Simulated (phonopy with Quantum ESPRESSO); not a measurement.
# How the atoms of C vibrate

A single layer of C with a hexagonal cell, flat. The arrows show how the atoms move in two of the vibrations at the zone centre; half a period later all arrows turn round. Modes computed with PBEsol+D3 in Quantum ESPRESSO and phonopy by finite displacements in a 1 × 1 × 1 supercell (15 × 15 × 1 k-points for the unit cell).

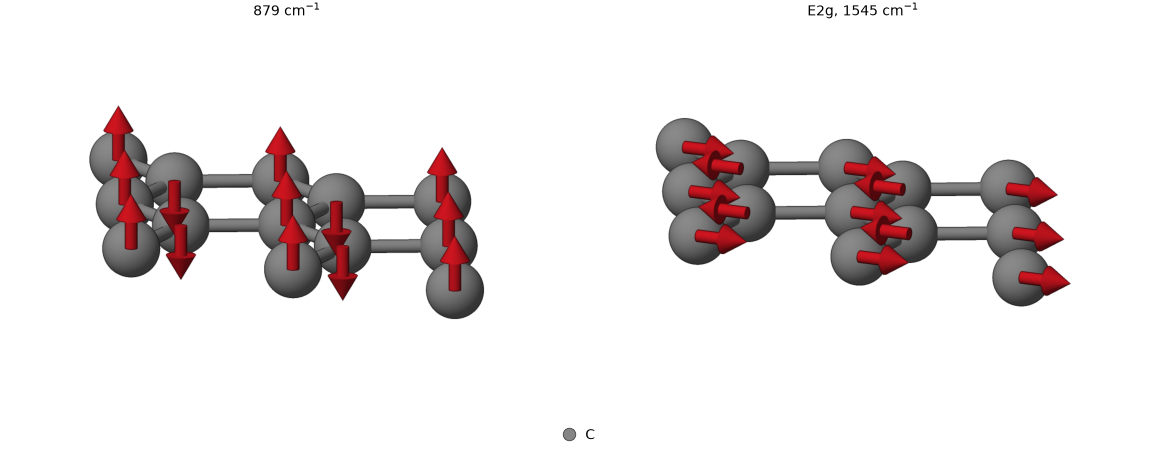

The mode at 879 cm⁻¹. The E2g mode at 1545 cm⁻¹ is twofold, so the motion can also point elsewhere.

Measured cost: 5.1 s on 8 threads of Arm Neoverse V1, shared host (Quantum ESPRESSO, forces on displaced supercells, PBEsol+D3, C, 2 atoms, k-mesh 15×15×1, supercell 1×1×1).

[This study's Quantum ESPRESSO runs used version 7.5.]
